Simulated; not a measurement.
## (5,5) carbon nanotube bundle (120 atoms): a reference run and its variants

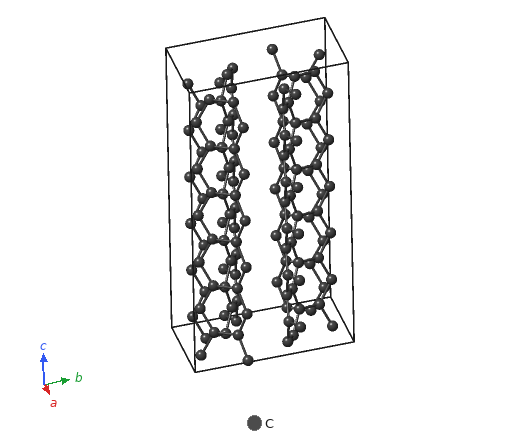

The cell (carbon dark grey). Some periodic images of atoms are drawn too.

The cell holds 120 atoms: 120 C. Cell: a = 10.081 Å, b = 10.081 Å, c = 14.581 Å, α = 90.0°, β = 90.0°, γ = 120.0°. It derives from C (graphene). Graphene sheet (a = 2.46 Å) rolled into a (5,5) tube of diameter 6.78 Å, 6 periods, hexagonal bundle with 3.3 Å between walls; minimised with a classical potential (one cell length free).

Geometry: as built.

Reference run: Kohn-Sham DFT, PBE+D3(BJ), PAW (set soft_2), plane waves, cutoff 420 eV, k-mesh 2×2×1, gaussian smearing of 0.05 eV.

```
r.m.s. force component : 0.271 eV/Å
pressure               : 11.11 GPa
SCF cycles             : 7
time                   : 60 s on 4 threads of Arm Neoverse V2, shared host
```

Q: Estimate how much each variant changes the results, and its time and memory.
- k-mesh 3×3×2
- cutoff 500 eV
- own harder PAW set (820 eV)
- scf.occupations.method = "methfessel_paxton" and scf.occupations.width = 0.01

Differences are against the plane-wave reference (Kohn-Sham DFT, PBE+D3(BJ), PAW (set soft_2), plane waves), whose r.m.s. force component is 0.271 eV/Å. Energies are set beside the reference only for runs with its functional, potentials and electron count. The program adds a Pulay correction for the finite basis to its stress, so pressure follows the cutoff otherwise than in a code without one. Times are for 4 threads of Arm Neoverse V2, shared host. The reference's time includes grids, which some other runs skip.

```
                                                                          run  Δ force, r.m.s. (meV/Å)  share of r.m.s. force (%)  Δ energy (meV/atom)  Δ pressure (GPa)  cycles     time  host memory (GiB)
                                                                    reference                        -                          -                    -                 -       7     60 s                6.3
                                                                 k-mesh 3×3×2                      101                       37.5                -5.88           -0.0515       9  2.6 min                6.2
                                                                cutoff 500 eV                    0.172                     0.0636                -2.67            0.0107       7     73 s                5.8
                                                  own harder PAW set (820 eV)                    0.692                      0.255                    -           -0.0346       9  2.4 min                6.3
scf.occupations.method = "methfessel_paxton" and scf.occupations.width = 0.01                     11.1                       4.10                0.025            0.0016       9     56 s                6.3
```

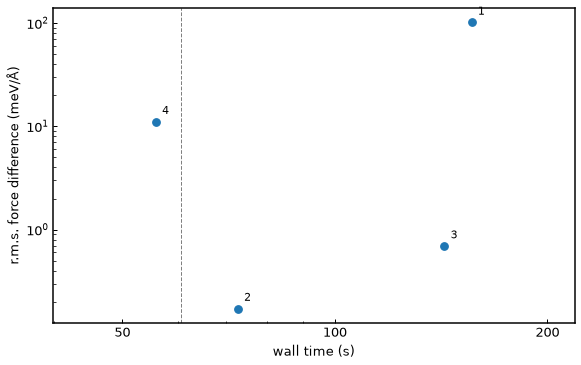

Force difference from the reference against wall time; the dashed line marks the reference's time. Points: 1 k-mesh 3×3×2; 2 cutoff 500 eV; 3 own harder PAW set (820 eV); 4 scf.occupations.method = "methfessel_paxton" and scf.occupations.width = 0.01.

The change to own harder PAW set (820 eV) moves the forces by 0.69 meV/Å r.m.s. (0.26 %). Among numerical settings the force difference runs from 0.17 meV/Å (cutoff 500 eV) to 101 meV/Å (k-mesh 3×3×2). The tighter setting k-mesh 3×3×2 moves forces by 37 %, so the reference isn't converged in that respect. 

[Logs are printed without paths, hosts, clocks, repeated set-up lines and the standing remarks that a program may print on its own settings, such as how far it seeks lower states.]

[Hosts, paths, dates, database ids (printed as entryN), source tags and the programs' standing remarks are cut or masked in the printed files.]
